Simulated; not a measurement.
**B2Cl3: structure types compared**

Which of 2 starting structures gives the lowest energy for B2Cl3? Each is relaxed alike.

Method: DFT PBE, scalar-relativistic, plane waves, PAW.

1 further run of the same task is left out (it didn't finish).

### 1 The structure to begin with

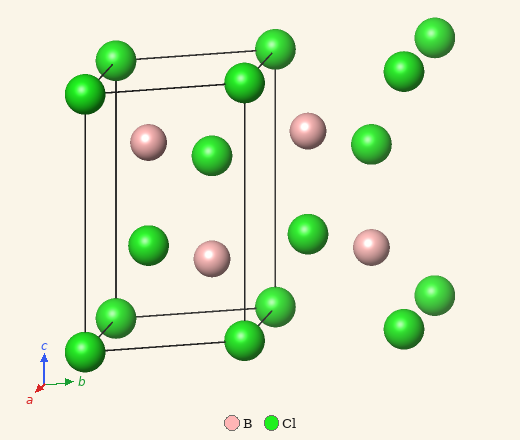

Start, viewed slightly off an axis; boron pink, chlorine green. 1×2×1 cells are drawn. Atoms on the faces are drawn again on the opposite ones.

As a file:

```xyz
5
Lattice="4.0367 0.0000 0.0000 -2.0184 3.4959 0.0000 0.0000 0.0000 6.2805" Properties=species:S:1:pos:R:3 pbc="T T T"
B     0.0000    2.3306    1.5387
B     2.0184    1.1653    4.7418
Cl    0.0000    0.0000    0.0000
Cl    0.0000    2.3306    4.0509
Cl    2.0184    1.1653    2.2296
```

This is candidate A: A-type sesquioxide type (P-3m1, No. 164).

### 2 Probe: one point at the start (candidate A)

Contents of input.yaml:

```yaml
crystal:
  lattice:
    - [4.0367247583, 0.0, 0.0]
    - [-2.0183623791, 3.4959061887, 0.0]
    - [0.0, 0.0, 6.2804880122]
  atoms:
    - { symbol: B, position: [0.3333333333, 0.6666666667, 0.245] }
    - { symbol: B, position: [0.6666666667, 0.3333333333, 0.755] }
    - { symbol: Cl, position: [0.0, 0.0, 0.0] }
    - { symbol: Cl, position: [0.3333333333, 0.6666666667, 0.645] }
    - { symbol: Cl, position: [0.6666666667, 0.3333333333, 0.355] }
basis:
  ecutwfc: 420
kpoints:
  mp_grid: { grid: [6, 6, 4] }
hamiltonian:
  xc: pbe
scf:
  occupations: { method: gaussian, width: 0.1 }
  lower_state_search: "off"
output:
  forces: true
  stress: true
  eigenvalues: true
```

Launch:

```bash
$ dft run input.yaml --threads 1 --pin off --max-ram 2560MiB --backend cpu --events-out ev --progress --plain --runs-dir out
```

What it wrote, cut to the lines that bear on the results:

```text
[...]
SCF converged after 8 iterations
Free energy (F): -3544.014616 eV
[...]
E sigma→0 (E₀):  -3544.006727 eV
Entropy (-TS):   -0.015778 eV (-3.156 meV/atom)
Fermi energy:    4.596087 eV
[...]
--- Forces (eV/Å), atoms counted from 1 ---
  atom   1  B      0.00000000    -0.00000000     0.02812687
  atom   2  B     -0.00000000     0.00000000    -0.02812687
  atom   3  Cl     0.00000000    -0.00000000     0.00000000
  atom   4  Cl     0.00000000     0.00000000     0.63863781
  atom   5  Cl    -0.00000000     0.00000000    -0.63863781
[...]
--- Stress (GPa, compression-positive) ---
       -0.978767       0.000000      -0.000000
        0.000000      -0.978767      -0.000000
       -0.000000       0.000000       3.051043
  P = ⅓ Tr σ = 0.3645 GPa (3.645 kbar)
--- Band table (eV; the first three rows and the last of 24) ---
  k-point 0: bands = ["-12.0828", "-10.4185", "-9.8704", "-1.4957", "-0.0438", "0.1936", "0.1936", "1.5069", "1.5069", "1.6953", "2.2568", "2.2568", "2.7142", "4.6366", "6.9940", "6.9940", "7.0470", "7.0470", "7.3360"]
[...]
```

It took 3.6 s on 1 thread of Arm Neoverse V1, shared host; peak memory 0.31 GiB.

The probe gives pressure 0.4 GPa, largest force 0.64 eV/Å, gap on this mesh none (metal). Stress or forces are large, so a loose relaxation on a coarse mesh comes first.

### 3 A loose first relaxation (candidate A)

Edit input.yaml of step 2 so:

```diff
@@ -24 +24,6 @@
   eigenvalues: true
+relax:
+  adjacent_minimum: "off"
+  f_tol: 0.04
+  max_steps: 70
+  cell: { stress_tol: 0.4 }
```

Launch:

```bash
$ dft run input.yaml --threads 1 --pin off --max-ram 2560MiB --backend cpu --events-out ev --progress --plain --runs-dir out
```

What it wrote:

```text
Warning: RAYON_NUM_THREADS=1 ignored (pool sized by the plan → 1); use --threads N
Engine: dft, aarch64-unknown-linux-gnu
Pseudopotentials: kind: paw
Pseudopotential: B, paw, valence charge 3, recommended cutoff 420 eV (normal), B.paw
Pseudopotential: Cl, paw, valence charge 7, recommended cutoff 420 eV (normal), Cl.paw
Functional definition: PBE
  parameter kappa = 0.804
  parameter beta = 0.06672455060314922
  exchange = pbe_x(kappa = kappa, mu = beta*pi^2/3)
  correlation = pbe_c(beta = beta)
Crystal: 5 atoms, lattice volume = 88.630 Å³
Basis set: ecut = 420 eV, 1749 PW (Γ), exchange–correlation on 54×54×90 points (8 copies of the dense FFT grid, shifted against one another)
Bands: 19, of which v1, the nominal top of the filled ones, is band 14 counted from 1 (13 counted from 0)
Symmetry: 12 space group operations
Space group: P-3m1 (ITA 164), of the structure as read, at distance tolerance 4.5e-5 Å
k-points: 24 of 144
Non-local potential: B, projectors of the file, l = 0: 2, l = 1: 2, l = 2: 1
Non-local potential: Cl, projectors of the file, l = 0: 2, l = 1: 2, l = 2: 2
PAW form: soft (Blöchl's): semilocal exchange-correlation on the pseudo side does not see the compensation charge
PAW one-centre angular grid: B, 110 points (default); XC on 64 Gauss nodes
PAW one-centre angular grid: Cl, 110 points (default); XC on 64 Gauss nodes
Initial density: superposition of atomic densities (neutral atoms: chi_scale 0, normalization atom), corrected by the library's trained network
Initial wavefunctions: pseudopotential atomic-orbital guess
Functional: x = pbe(κ = 0.804, μ = 0.2195149727645171), c = pbe(β = 0.06672455060314922)
SCF iter   1: F=—  HF=-3544.016372 eV  |F-HF|=—  |Δ(HF+E_count)|=         —  Δρ=3.88e-3  dr2=1.65e-2  ethr=1.77e-3  ⟨swp⟩=6.6  Hψ=2215  notcnv=0
preconditioner: auto → LDOS  [metal: Δε(μ)=0.042 eV  Ē_g=9.081 eV  σ=0.100 eV  W_gap=0.23  n_scr=22 (ndim 8)  ℏωp=20.5 eV  f_vac=0.015  D(μ)=3.24/eV (n_scr^D=22)  β→1.0]
SCF iter   2: F=—  HF=-3544.015375 eV  |F-HF|=—  |Δ(HF+E_count)|=   9.97e-4  Δρ=1.45e-3  dr2=4.16e-3  ethr=6.09e-5  ⟨swp⟩=2.7  Hψ=959  notcnv=0
SCF iter   3: F=—  HF=-3544.014955 eV  |F-HF|=—  |Δ(HF+E_count)|=   4.19e-4  Δρ=1.07e-3  dr2=1.42e-3  ethr=1.54e-5  ⟨swp⟩=2.0  Hψ=656  notcnv=0
SCF iter   4: F=—  HF=-3544.014615 eV  |F-HF|=—  |Δ(HF+E_count)|=   3.41e-4  Δρ=2.50e-4  dr2=9.17e-5  ethr=5.25e-6  ⟨swp⟩=2.0  Hψ=665  notcnv=0
SCF iter   5: F=—  HF=-3544.014619 eV  |F-HF|=—  |Δ(HF+E_count)|=   4.20e-6  Δρ=1.11e-4  dr2=1.72e-5  ethr=3.40e-7  ⟨swp⟩=2.0  Hψ=665  notcnv=0
SCF iter   6: F=—  HF=-3544.014616 eV  |F-HF|=—  |Δ(HF+E_count)|=   2.77e-6  Δρ=4.03e-5  dr2=2.65e-6  ethr=6.36e-8  ⟨swp⟩=2.9  Hψ=786  notcnv=0
SCF iter   7: F=—  HF=-3544.014616 eV  |F-HF|=—  |Δ(HF+E_count)|=   3.00e-7  Δρ=8.85e-6  dr2=1.60e-7  ethr=9.82e-9  ⟨swp⟩=2.6  Hψ=689  notcnv=0
SCF iter   8: F=-3544.014616 eV  HF=-3544.014616 eV  |F-HF|=4.73e-10  |Δ(HF+E_count)|=   2.32e-8  Δρ=1.26e-6  dr2=2.49e-9  ethr=3.70e-10  ⟨swp⟩=7.6  Hψ=1817  notcnv=0
SCF 1 converged in 8 iterations: F = -3544.014616 eV  dr2 = 2.49e-9
relax step   1: F+E_penalty+E_count = -3544.01461595 eV  Δ(F+E_penalty+E_count) = +0.000e0 eV  max|allowed force component| = 6.386e-1 eV/Å  Δτ_max = 0.0000 Å  P = +0.365 GPa  Ω = 88.630 Å³  (8 SCF iters, dr2 threshold 1.00e-7 eV, accepted)
Crystal: 5 atoms, lattice volume = 90.290 Å³
Basis set: ecut = 420 eV, 1785 PW (Γ), exchange–correlation on 54×54×90 points (8 copies of the dense FFT grid, shifted against one another)
Initial density: handed on by an earlier stage of this run
Initial wavefunctions: those handed on with the density
iter 1 solved again at ethr=1.85e-4 eV; its pass at ethr=3.10e-3 eV (dr2=5.00e-2 eV) is discarded
SCF iter   1: F=—  HF=-3544.176468 eV  |F-HF|=—  |Δ(HF+E_count)|=         —  Δρ=8.72e-3  dr2=5.29e-2  ethr=1.85e-4  ⟨swp⟩=1.0  Hψ=2863  notcnv=0
preconditioner: auto → LDOS  [insulator: Δε(μ)=0.117 eV  Ē_g=9.066 eV  σ=0.100 eV  W_gap=0.58  n_scr=22 (ndim 8)  ℏωp=20.3 eV  f_vac=0.016  D(μ)=1.49/eV (n_scr^D=2)  ε∞_Penn≈6.0  β→1.0]
SCF iter   2: F=—  HF=-3544.172704 eV  |F-HF|=—  |Δ(HF+E_count)|=   3.76e-3  Δρ=4.81e-3  dr2=4.04e-2  ethr=1.85e-4  ⟨swp⟩=2.0  Hψ=814  notcnv=0
SCF iter   3: F=—  HF=-3544.163994 eV  |F-HF|=—  |Δ(HF+E_count)|=   8.71e-3  Δρ=8.57e-4  dr2=1.11e-3  ethr=1.50e-4  ⟨swp⟩=2.0  Hψ=669  notcnv=0
SCF iter   4: F=—  HF=-3544.163705 eV  |F-HF|=—  |Δ(HF+E_count)|=   2.89e-4  Δρ=1.92e-4  dr2=2.97e-5  ethr=4.10e-6  ⟨swp⟩=2.0  Hψ=692  notcnv=0
SCF iter   5: F=—  HF=-3544.163708 eV  |F-HF|=—  |Δ(HF+E_count)|=   2.43e-6  Δρ=4.04e-5  dr2=1.19e-6  ethr=1.10e-7  ⟨swp⟩=2.0  Hψ=711  notcnv=0
SCF iter   6: F=-3544.163708 eV  HF=-3544.163708 eV  |F-HF|=1.58e-8  |Δ(HF+E_count)|=   6.98e-7  Δρ=9.59e-6  dr2=8.10e-8  ethr=1.85e-9  ⟨swp⟩=5.1  Hψ=2022  notcnv=0
SCF 2 converged in 6 iterations: F = -3544.163708 eV  dr2 = 8.10e-8
relax step   2: F+E_penalty+E_count = -3544.16370823 eV  Δ(F+E_penalty+E_count) = -1.491e-1 eV  max|allowed force component| = 2.894e-1 eV/Å  Δτ_max = 0.1079 Å  P = -0.544 GPa  Ω = 90.290 Å³  energy of the carried Pulay correction = -2.334e-4 eV  (6 SCF iters, dr2 threshold 5.00e-7 eV, accepted)
Crystal: 5 atoms, lattice volume = 88.611 Å³
Basis set: ecut = 420 eV, 1727 PW (Γ), exchange–correlation on 54×54×90 points (8 copies of the dense FFT grid, shifted against one another)
iter 1 solved again at ethr=3.18e-4 eV; its pass at ethr=3.10e-3 eV (dr2=8.58e-2 eV) is discarded
SCF iter   1: F=—  HF=-3544.336406 eV  |F-HF|=—  |Δ(HF+E_count)|=         —  Δρ=1.08e-2  dr2=8.64e-2  ethr=3.18e-4  ⟨swp⟩=1.0  Hψ=3106  notcnv=0
preconditioner: auto → LDOS  [metal: Δε(μ)=0.022 eV  Ē_g=9.295 eV  σ=0.100 eV  W_gap=0.12  n_scr=22 (ndim 8)  ℏωp=20.5 eV  f_vac=0.016  D(μ)=2.29/eV (n_scr^D=22)  β→1.0]
SCF iter   2: F=—  HF=-3544.334183 eV  |F-HF|=—  |Δ(HF+E_count)|=   2.22e-3  Δρ=6.26e-3  dr2=7.53e-2  ethr=3.18e-4  ⟨swp⟩=2.0  Hψ=833  notcnv=0
SCF iter   3: F=—  HF=-3544.318314 eV  |F-HF|=—  |Δ(HF+E_count)|=   1.59e-2  Δρ=1.77e-3  dr2=4.16e-3  ethr=2.79e-4  ⟨swp⟩=2.0  Hψ=778  notcnv=0
SCF iter   4: F=—  HF=-3544.317396 eV  |F-HF|=—  |Δ(HF+E_count)|=   9.18e-4  Δρ=5.23e-4  dr2=3.38e-4  ethr=1.54e-5  ⟨swp⟩=2.2  Hψ=676  notcnv=0
SCF iter   5: F=—  HF=-3544.317363 eV  |F-HF|=—  |Δ(HF+E_count)|=   3.36e-5  Δρ=1.44e-4  dr2=2.24e-5  ethr=1.25e-6  ⟨swp⟩=2.3  Hψ=678  notcnv=0
SCF iter   6: F=—  HF=-3544.317358 eV  |F-HF|=—  |Δ(HF+E_count)|=   5.10e-6  Δρ=2.54e-5  dr2=7.52e-7  ethr=8.29e-8  ⟨swp⟩=2.1  Hψ=680  notcnv=0
SCF iter   7: F=-3544.317358 eV  HF=-3544.317358 eV  |F-HF|=1.21e-8  |Δ(HF+E_count)|=   7.72e-8  Δρ=5.80e-6  dr2=4.45e-8  ethr=1.85e-9  ⟨swp⟩=5.1  Hψ=1984  notcnv=0
SCF 3 converged in 7 iterations: F = -3544.317358 eV  dr2 = 4.45e-8
relax step   3: F+E_penalty+E_count = -3544.31735776 eV  Δ(F+E_penalty+E_count) = -1.536e-1 eV  max|allowed force component| = 4.740e-1 eV/Å  Δτ_max = 0.1359 Å  P = +0.903 GPa  Ω = 88.611 Å³  energy of the carried Pulay correction = +2.799e-6 eV  (7 SCF iters, dr2 threshold 5.00e-7 eV, accepted)
[... from here on, the SCF cycles and remarks between the steps are left out ...]
relax step   4: F+E_penalty+E_count = -3544.61754014 eV  Δ(F+E_penalty+E_count) = -3.002e-1 eV  max|allowed force component| = 5.552e-1 eV/Å  Δτ_max = 0.1631 Å  P = +1.142 GPa  Ω = 88.760 Å³  energy of the carried Pulay correction = -1.839e-5 eV  (6 SCF iters, dr2 threshold 5.00e-7 eV, accepted)
relax step   5: F+E_penalty+E_count = -3544.95247936 eV  Δ(F+E_penalty+E_count) = -3.349e-1 eV  max|allowed force component| = 6.318e-1 eV/Å  Δτ_max = 0.1704 Å  P = +0.875 GPa  Ω = 88.707 Å³  energy of the carried Pulay correction = -1.088e-5 eV  (8 SCF iters, dr2 threshold 5.00e-7 eV, accepted)
relax step   6: F+E_penalty+E_count = -3545.26938514 eV  Δ(F+E_penalty+E_count) = -3.169e-1 eV  max|allowed force component| = 1.594e-1 eV/Å  Δτ_max = 0.1641 Å  P = -1.341 GPa  Ω = 88.079 Å³  energy of the carried Pulay correction = +7.853e-5 eV  (7 SCF iters, dr2 threshold 5.00e-7 eV, accepted)
relax step   7: F+E_penalty+E_count = -3545.43068821 eV  Δ(F+E_penalty+E_count) = -1.613e-1 eV  max|allowed force component| = 7.991e-2 eV/Å  Δτ_max = 0.0055 Å  P = +0.297 GPa  Ω = 84.356 Å³  energy of the carried Pulay correction = +6.218e-4 eV  (8 SCF iters, dr2 threshold 5.00e-7 eV, accepted)
relax step   8: F+E_penalty+E_count = -3545.46926857 eV  Δ(F+E_penalty+E_count) = -3.858e-2 eV  max|allowed force component| = 5.765e-2 eV/Å  Δτ_max = 0.0319 Å  P = -0.004 GPa  Ω = 85.622 Å³  energy of the carried Pulay correction = +4.345e-4 eV  (7 SCF iters, dr2 threshold 5.00e-7 eV, accepted)
relax step   9: F+E_penalty+E_count = -3545.47534851 eV  Δ(F+E_penalty+E_count) = -6.080e-3 eV  max|allowed force component| = 2.146e-2 eV/Å  Δτ_max = 0.0037 Å  P = -0.065 GPa  Ω = 85.674 Å³  energy of the carried Pulay correction = +4.268e-4 eV  (6 SCF iters, dr2 threshold 5.00e-7 eV, accepted)
relax step  10: F+E_penalty+E_count = -3545.53620486 eV  Δ(F+E_penalty+E_count) = -6.086e-2 eV  max|allowed force component| = 9.264e-3 eV/Å  Δτ_max = 0.0000 Å  P = +0.475 GPa  Ω = 85.674 Å³  stress off target by 1.63e0 GPa  SCF on the basis re-selected at this cell (its energy is not comparable with the rows above)  (8 SCF iters)
relax step  11: F+E_penalty+E_count = -3545.55807273 eV  Δ(F+E_penalty+E_count) = -2.187e-2 eV  max|allowed force component| = 5.424e-2 eV/Å  Δτ_max = 0.0300 Å  P = +0.000 GPa  Ω = 87.327 Å³  energy of the carried Pulay correction = -3.223e-4 eV  (7 SCF iters, dr2 threshold 5.00e-7 eV, accepted)
relax step  12: F+E_penalty+E_count = -3545.56311240 eV  Δ(F+E_penalty+E_count) = -5.040e-3 eV  max|allowed force component| = 1.353e-1 eV/Å  Δτ_max = 0.0498 Å  P = +0.404 GPa  Ω = 88.887 Å³  energy of the carried Pulay correction = -6.210e-4 eV  (7 SCF iters, dr2 threshold 5.00e-7 eV, accepted)
relax step  13: F+E_penalty+E_count = -3545.56701434 eV  Δ(F+E_penalty+E_count) = -3.902e-3 eV  max|allowed force component| = 2.065e-2 eV/Å  Δτ_max = 0.0275 Å  P = -0.057 GPa  Ω = 90.635 Å³  energy of the carried Pulay correction = -9.429e-4 eV  (8 SCF iters, dr2 threshold 5.00e-7 eV, accepted)
Basis set: ecut = 420 eV, 1759 PW (Γ), exchange–correlation on 48×48×128 points (8 copies of the dense FFT grid, shifted against one another)
iter 1 solved again at ethr=3.70e-7 eV; its pass at ethr=3.10e-3 eV (dr2=9.99e-5 eV) is discarded
SCF iter   1: F=—  HF=-3545.569294 eV  |F-HF|=—  |Δ(HF+E_count)|=         —  Δρ=1.18e-4  dr2=1.85e-6  ethr=3.70e-7  ⟨swp⟩=3.0  Hψ=3597  notcnv=0
preconditioner: auto → LDOS  [metal: Δε(μ)=0.004 eV  Ē_g=10.243 eV  σ=0.100 eV  W_gap=0.02  n_scr=12 (ndim 8)  ℏωp=20.3 eV  f_vac=0.087  D(μ)=7.40/eV (n_scr^D=82)  β→1.0]
SCF iter   2: F=—  HF=-3545.569373 eV  |F-HF|=—  |Δ(HF+E_count)|=   7.92e-5  Δρ=1.15e-5  dr2=3.14e-7  ethr=6.86e-9  ⟨swp⟩=2.0  Hψ=786  notcnv=0
SCF iter   3: F=—  HF=-3545.569373 eV  |F-HF|=—  |Δ(HF+E_count)|=   5.08e-9  Δρ=6.96e-6  dr2=1.54e-7  ethr=1.16e-9  ⟨swp⟩=1.2  Hψ=485  notcnv=0
SCF iter   4: F=—  HF=-3545.569373 eV  |F-HF|=—  |Δ(HF+E_count)|=   1.48e-8  Δρ=5.64e-6  dr2=7.32e-8  ethr=5.71e-10  ⟨swp⟩=2.2  Hψ=699  notcnv=0
SCF iter   5: F=—  HF=-3545.569373 eV  |F-HF|=—  |Δ(HF+E_count)|=   1.43e-8  Δρ=1.85e-6  dr2=6.33e-9  ethr=2.71e-10  ⟨swp⟩=2.4  Hψ=703  notcnv=0
SCF iter   6: F=-3545.569373 eV  HF=-3545.569373 eV  |F-HF|=4.23e-11  |Δ(HF+E_count)|=  2.35e-10  Δρ=3.59e-7  dr2=2.48e-10  ethr=1.19e-11  ⟨swp⟩=4.0  Hψ=1548  notcnv=0
SCF 14 converged in 6 iterations: F = -3545.569373 eV  dr2 = 2.48e-10
relax step  14: F+E_penalty+E_count = -3545.56937307 eV  Δ(F+E_penalty+E_count) = -2.359e-3 eV  max|allowed force component| = 2.102e-2 eV/Å  Δτ_max = 0.0000 Å  P = -0.029 GPa  Ω = 90.635 Å³  stress off target by 4.87e-2 GPa  SCF on the basis re-selected at this cell (its energy is not comparable with the rows above)  (6 SCF iters)
basis re-selected at this cell: Δ(F+E_penalty+E_count) = -2.359e-3 eV, ΔP = +0.028 GPa vs the last step (what re-selecting the basis moved, of the pressure what is left beyond the Pulay correction that the steps carried, after the strain that the cell walked since its last selection, with what the two solves' SCF thresholds leave and, on support functions, any second-order correction that the steps lacked; it is no measure of the basis error at this ecutwfc). The dense FFT grid was sized anew with the basis: this SCF ran on 24×24×64 points, the steps before it on 24×24×60, so part of this shift can come from that change (see relax.cell in the input reference). This SCF's stress stands 4.87e-2 GPa from its target on what of the cell is left free (relax.cell.stress_tol is 4.00e-1 GPa) and its largest allowed force component is 2.10e-2 eV/Å (relax.f_tol is 4.00e-2 eV/Å): within both
SCF converged after 6 iterations
Free energy (F): -3545.569373 eV
Harris-Foulkes:  -3545.569373 eV  (|F-HF|=4.23e-11)
Internal energy: -3545.532354 eV  (E = F + TS)
E sigma→0 (E₀):  -3545.550864 eV
Entropy (-TS):   -0.037019 eV (-7.404 meV/atom)
Fermi energy:    5.441428 eV
--- Per-component energies (eV) ---
  E_band       = -59.028766
  E_kinetic    = 551.997998
  E_local      = -946.143245  (includes V_loc(G=0)·N_el)
  E_nonlocal   = 117.913642
  E_hartree    = 321.757330
  E_xc         = -377.639974
  E_vxc        = -432.040378  (∫ρ·V_xc dr)
  E_paw        = -2133.317215  (= ΣΔE_a)
  E_vpaw       = 5.728783  (= ΣTr[D̂ρ^β])
  E_aug_tail   = 0.000270  (compensation charges beyond the density's cutoff)
  E_ewald      = -1080.101160
  E_smearing   = -0.037019  (= −TS)
  E_closure    = -0.000000  (closes the sum)
  Σ components = -3545.569373   (vs F -3545.569373, Δ=0.00e0)
--- Forces (eV/Å), atoms counted from 1 ---
  atom   1  B     -0.00000000     0.00000000     0.01365399
  atom   2  B      0.00000000    -0.00000000    -0.01365399
  atom   3  Cl    -0.00000000    -0.00000000     0.00000000
  atom   4  Cl    -0.00000000     0.00000000     0.02101531
  atom   5  Cl     0.00000000    -0.00000000    -0.02101531
  max |Σ_I F_I| component: 1.39e-17 eV/Å
--- Stress (GPa, compression-positive) ---
       -0.048695      -0.000000      -0.000000
        0.000000      -0.048695       0.000000
       -0.000000       0.000000       0.010727
  P = ⅓ Tr σ = -0.0289 GPa (-0.289 kbar)
--- Band table (eV; the first three rows and the last of 24) ---
  k-point 0: bands = ["-12.6609", "-11.8961", "-11.4195", "-3.1172", "-1.1121", "1.6147", "1.6147", "1.6578", "1.8229", "1.8229", "1.8739", "1.8739", "4.1593", "5.8415", "6.4774", "7.0775", "7.0775", "8.3342", "8.3342"]
  k-point 1: bands = ["-12.6551", "-11.9193", "-11.4004", "-3.1705", "-0.9592", "1.4461", "1.6144", "1.6144", "1.8293", "1.8293", "1.8677", "1.8677", "4.3617", "5.7373", "6.4931", "7.0759", "7.0759", "8.3375", "8.3375"]
  k-point 2: bands = ["-12.6491", "-11.9412", "-11.3827", "-3.2196", "-0.7927", "1.2306", "1.6141", "1.6141", "1.8392", "1.8392", "1.8581", "1.8581", "4.5763", "5.6095", "6.5069", "7.0745", "7.0745", "8.3410", "8.3410"]
  k-point 23: bands = ["-11.1933", "-10.8878", "-10.8878", "-3.0531", "-3.0531", "-1.7177", "-1.0628", "-1.0628", "-0.5529", "0.8290", "0.8290", "1.2110", "4.8753", "4.8753", "7.8562", "8.3488", "8.3488", "9.3473", "10.0739"]
--- Relaxed structure (12 steps of the walk, 12 accepted, 2 SCFs on fresh bases) ---
  F+E_penalty+E_count = -3545.56937307 eV   max|allowed force component| = 2.102e-2 eV/Å   (the final SCF, on the basis selected at the relaxed cell)
  cell:  # Å, volume = 90.6350 Å³
    - [3.386136039391416, -2.421504928409988e-11, 1.8599627552610862e-33]
    - [-1.6930680196747376, 2.9324798307950988, -1.301079384808856e-32]
    - [2.893799921095264e-33, -2.1703499408214452e-32, 9.127592978262262]
  atoms:
    - { symbol: B, position: [0.3333333333333333, 0.6666666666666664, 0.16045696096095158] }
    - { symbol: B, position: [0.6666666666666665, 0.33333333333333326, 0.8395430390390487] }
    - { symbol: Cl, position: [3.0411395670426843e-34, -6.831284943273978e-34, 6.62900133597414e-19] }
    - { symbol: Cl, position: [0.3333333333333333, 0.6666666666666664, 0.7030674273433863] }
    - { symbol: Cl, position: [0.6666666666666665, 0.33333333333333326, 0.2969325726566136] }
```

Run time: 47 s. Hardware: 1 thread of Arm Neoverse V1, shared host; peak memory 0.34 GiB.

Step by step:

| step | energy from step 1 (eV/cell) | largest force component (eV/Å) | pressure (GPa) | volume (Å³) |
| --- | --- | --- | --- | --- |
| 1 | 0.0000 | 0.6386 | 0.36 | 88.63 |
| 2 | -0.1491 | 0.2894 | -0.54 | 90.29 |
| 3 | -0.3027 | 0.4740 | 0.90 | 88.61 |
| 4 | -0.6029 | 0.5552 | 1.14 | 88.76 |
| 5 | -0.9379 | 0.6318 | 0.88 | 88.71 |
| 6 | -1.2548 | 0.1594 | -1.34 | 88.08 |
| 7 | -1.4161 | 0.0799 | 0.30 | 84.36 |
| 8 | -1.4547 | 0.0576 | 0.00 | 85.62 |
| 9 | -1.4607 | 0.0215 | -0.06 | 85.67 |
| 10 | -1.5216 | 0.0093 | 0.47 | 85.67 |
| 11 | -1.5435 | 0.0542 | 0.00 | 87.33 |
| 12 | -1.5485 | 0.1353 | 0.40 | 88.89 |
| 13 | -1.5524 | 0.0207 | -0.06 | 90.63 |
| 14 | -1.5548 | 0.0210 | -0.03 | 90.63 |

Step 1 is the start. Steps 10, 14 each repeat the geometry before them on a plane-wave basis chosen anew, so the energy can jump there without any move.

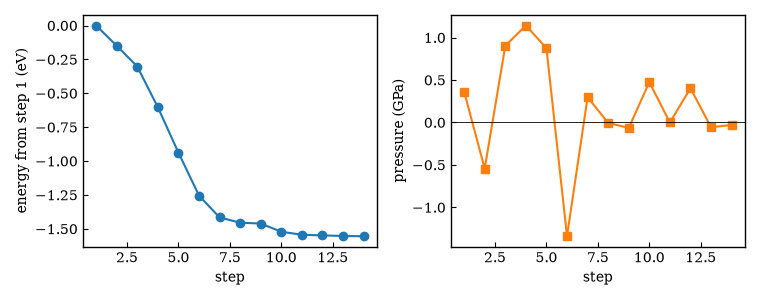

Energy and pressure along the relaxation.

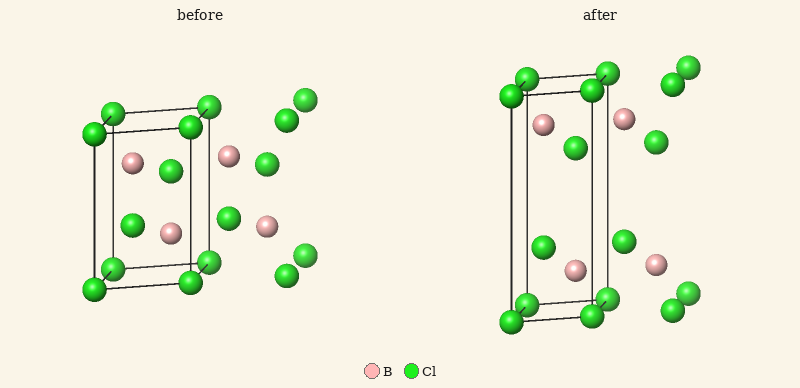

Before and after, at one scale.

|  | before | after | change |
| --- | --- | --- | --- |
| a (Å) | 4.037 | 3.386 | -16.1 % |
| b (Å) | 4.037 | 3.386 | -16.1 % |
| c (Å) | 6.280 | 9.128 | +45.3 % |
| volume (Å³/atom) | 17.73 | 18.13 | +2.3 % |
| shortest distance (Å) | 2.431 | 2.318 | -4.6 % |
| space group (0.01 Å) | P-3m1 | P-3m1 | same |

The run keeps the 12 symmetry operations of the start, so it could not have lowered the symmetry.

(Continued in part 2 of 4.)
